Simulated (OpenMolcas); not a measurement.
**M06/STO-3G (PCM dimethylsulfoxide) run of C3H3N (Z-propargylimine)**

We compute a structure relaxation of C3H3N (Z-propargylimine). 

The calculation is run with OpenMolcas 26.06.

5 further runs of the same task are left out: 5 set aside as unsound or not needed.

### 1 The structure to begin with

The species is C3H3N (7 atoms), meant as a singlet with charge 0. As SMILES, `[H]/N=C\C#C`. All atoms were displaced at random from a relaxed shape. The run starts from this shape.

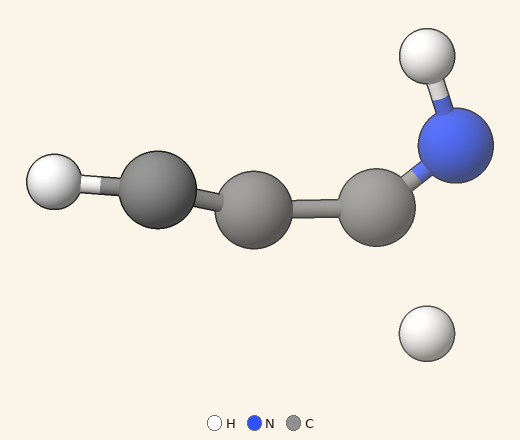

Viewed from a chosen angle; hydrogen white, nitrogen blue, carbon grey.

### 2 A geometry optimisation at M06/STO-3G (PCM dimethylsulfoxide)

The input, calc.input:

```
>>> EXPORT MOLCAS_PRINT=2

&GATEWAY
 Coord
 7
 angstrom
 H        0.005701      -1.903321       0.233538
 N        0.459412      -1.299263       0.948873
 C        0.288545      -0.274132       0.707541
 C       -0.275355       0.493859      -0.223807
 C       -0.674632       0.887417      -1.221425
 H        1.246340       0.484416       1.472307
 H       -1.379169       1.470551      -1.831378
 Basis = STO-3G
 Group = NoSym
 RF-Input
 PCM-Model
 Solvent=dimethylsulfoxide
 End of RF-Input
>>> EXPORT MOLCAS_MAXITER=40
>>> Do While

&SEWARD

&SCF
 KSDFT = M06
 PrOrbitals = 1 1

&SLAPAF
>>> EndDo
```

Started as:

```bash
$ export MOLCAS_MEM=1860
$ pymolcas calc.input > calc.log
```

Log:

```text
--- Start Module: gateway ---
[...]
--- Stop Module: gateway /rc=_RC_ALL_IS_WELL_ ---
[...]
      Basis functions           23
[...]
       Convergence after  12 Iterations
[...]
::    Total KS-DFT energy                            -168.2146085478
[...]
 *              Molecular gradients               *
 **************************************************
  Irreducible representation: a
 ------------------------------------------------------------------------------------------
                              X                       Y                       Z
 ------------------------------------------------------------------------------------------
  H1                1.93373391229967E-02    4.22636294751149E-02    7.86901231521453E-03
  N2               -8.87223713386911E-02    6.70556169589451E-01   -1.29779829326090E-01
  C3               -6.95722572051817E-02   -6.67685766009522E-01   -2.47178002930786E-02
  C4               -1.98343609392297E-02    2.83466087807900E-02   -6.55105576468280E-02
  C5                1.03761891626195E-01   -1.00178998909289E-01    1.59486705134022E-01
  H6                6.94704057809941E-02    2.08854982807551E-02    4.13834603529168E-02
  H7               -1.48223932204479E-02    6.44317362527769E-03    1.18230072987184E-02
 ------------------------------------------------------------------------------------------
[...]
--- Start Module: slapaf ---
[...]
 Geometry is converged in  15 iterations to a Minimum Structure
*****************************************************************************************************************
*****************************************************************************************************************
++ Geometry section
********************************************************************************
  Geometrical information of the final structure
********************************************************************************
  NOTE: on convergence the final predicted structure will be printed here.
  This is not identical to the structure printed in the head of the output.
 *********************************************************
[...]
--- Stop Module: slapaf /rc=_RC_INVOKED_OTHER_MODULE_ ---
--- Start Module: last_energy ---
[...]
       Convergence after   7 Iterations
[...]
::    Total KS-DFT energy                            -168.4406883532
[...]
      Total spin, S                                     0.0000000000
[...]
      Total electronic charge=   28.000000
      Total            charge=   -0.000000
[...]
      Dipole Moment (debye):
      Origin of the operator (angstrom)=    0.0216   -0.0919    0.1128
                   X= -1.0751E+00               Y=  9.1897E-01               Z= -1.5426E+00           Total=  2.0928E+00
      Quadrupole Moment (debye*angstrom):
[...]
--- Stop Module: last_energy /rc=_RC_ALL_IS_WELL_ ---
[...]
```

Wall time 63 s (1 thread of Intel Xeon 6975P-C (Granite Rapids), shared host); peak memory 0.38 GiB.

The path in brief:

| step | energy from the first frame kept (eV) | largest force (eV/Å) |
| --- | --- | --- |
| 0 | 0.0000 | 35.4163 |
| 1 | -3.1646 | 16.8337 |
| 2 | -4.2836 | 12.0559 |
| 3 | -5.2131 | 7.8830 |
| 4 | -5.9022 | 3.1619 |
| 5 | -6.0772 | 0.8059 |
| 6 | -6.1102 | 1.1878 |
| 7 | -6.1342 | 0.3666 |
| 8 | -6.1362 | 0.4205 |
| 9 | -6.1470 | 0.3219 |
| 10 | -6.1512 | 0.0737 |
| 11 | -6.1516 | 0.0531 |
| 12 | -6.1510 | 0.0813 |
| 13 | -6.1519 | 0.0343 |
| 14 | -6.1519 | 0.0329 |

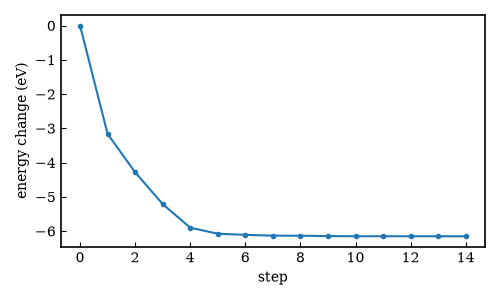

Energy along the run.

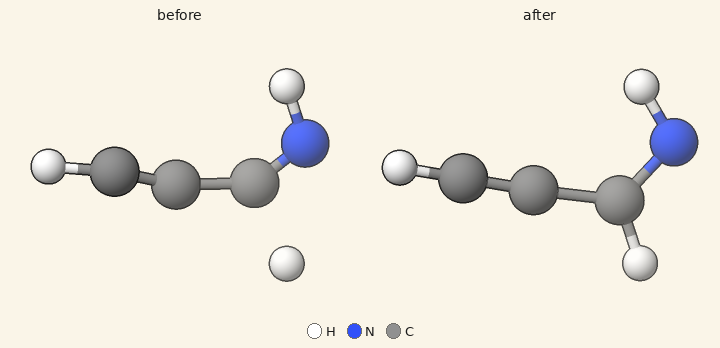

Before and after, at one scale.

After the run. Bond lengths: N2–C3 1.320 Å, C3–C4 1.463 Å, C4–C5 1.211 Å, H1–N2 1.088 Å, C3–H6 1.115 Å, C5–H7 1.088 Å. Angles: N2–C3–C4 126.2°, C3–C4–C5 177.2°, N2–C3–H6 117.9°, C4–C3–H6 116.0°, H1–N2–C3 105.7°, C4–C5–H7 179.9°.

### 3 Results

Level: M06/STO-3G (PCM dimethylsulfoxide).

```
               quantity          value
total energy at the end  -168.44069 Eh
          dipole moment         2.09 D
            HOMO energy       -5.67 eV
            LUMO energy        1.15 eV
          HOMO–LUMO gap        6.82 eV
```

In words: At the final geometry: Bond lengths: N2–C3 1.320 Å, C3–C4 1.463 Å, C4–C5 1.211 Å, H1–N2 1.088 Å, C3–H6 1.115 Å, C5–H7 1.088 Å. Angles: N2–C3–C4 126.2°, C3–C4–C5 177.2°, N2–C3–H6 117.9°, C4–C3–H6 116.0°, H1–N2–C3 105.7°, C4–C5–H7 179.9°. The optimisation took 14 steps and changed the energy by -6.152 eV. Mulliken charges run from -0.29 on N2 to +0.20 on H1.
